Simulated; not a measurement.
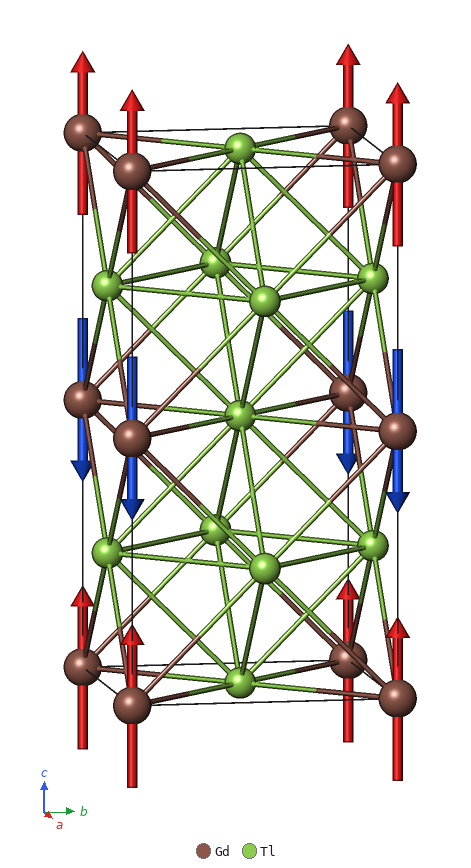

Shown here is a ball-and-stick view of the crystal, taken slightly off an axis. Thin lines show the simulation cell, with boundary atoms drawn in all their periodic places. Arrows are the site magnetic moments above 0.25 μB; longer means larger, and red and blue are up and down (without spin-orbit coupling the axis itself is arbitrary).

This is the state reached for GdTl$_{3}$. The numbers come from an electronic-structure code, DFT PBE+U, scalar-relativistic, plane waves, PAW, using 420 eV cutoff, 6×6×3 k-mesh, Gaussian smearing of 0.05 eV, U_eff = 6.00 eV on Gd f, collinear spins.

> What magnetic order is shown?

Antiferromagnetic (within this cell). Site moments: 1 Gd +7.2 μB and 1 Gd −7.2 μB. The net spin moment of the whole cell is 0.0 μB.

The structure comes from a structure type known for this compound. It was relaxed at fixed volume with DFT PBE+U, scalar-relativistic, plane waves, PAW.

Cost: the PBE+U fixed-volume relaxation behind this (8 atoms in its input) took 41 s of wall time on 2 threads of Arm Neoverse V2, with a peak memory of 1 GiB. The host was shared, and the program was a development build.
